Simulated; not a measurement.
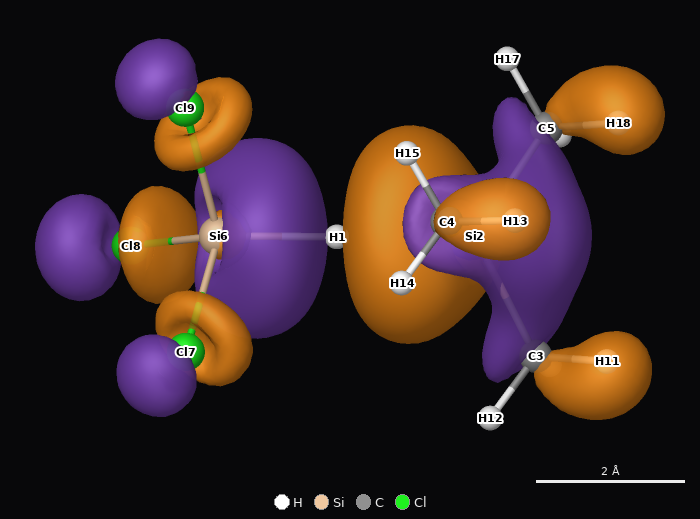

*Cl3HSi···C3H9Si (doublet). The HOMO (α) at ±0.08 Å⁻³ᐟ² (orange and purple are the two phases), seen across its widest extent.*

A transition-state structure; geometry: PBE0-D4/def2-TZVP.

Level of theory: UKS PBE0-D4/def2-TZVPP.

```xyz
18

H     1.0503   -0.1016    1.0304
Si   -0.1286   -0.1972   -0.5828
C     0.6873    0.7031   -2.0078
C    -1.6110    0.7380    0.0732
C    -0.5564   -1.9687   -1.0143
Si    1.3890    0.3888    2.5277
Cl    1.2260    2.4342    2.5095
Cl    3.1999   -0.1093    3.3537
Cl   -0.0991   -0.3529    3.7295
H     1.5720    0.1688   -2.3608
H    -0.0070    0.7980   -2.8500
H     0.9932    1.7089   -1.7114
H    -2.3921    0.8117   -0.6909
H    -1.3345    1.7520    0.3712
H    -2.0382    0.2362    0.9446
H     0.3240   -2.5184   -1.3536
H    -0.9728   -2.4928   -0.1512
H    -1.3019   -1.9987   -1.8167
```

Q: Where does this orbital lie, and at what energy?

A: By Hirshfeld shares it lies mainly on Si2 (about 35 %), Si6 (about 20 %), H1 (about 10 %) and Cl8 (about 5 %). Its energy is −4.86 eV.

The PBE0-D4/def2-TZVPP run behind this (18 atoms in its input) took 9.5 s (wall time) on one NVIDIA H100 GPU, with 11 threads of AMD EPYC 7R13. Command: `dft run in.yaml --threads 11 --pin off --events-out ev --progress --plain --max-ram 174080MiB --backend cuda --devices 0, --max-vram 75GiB`. The host was shared with other jobs. The program was a development build.
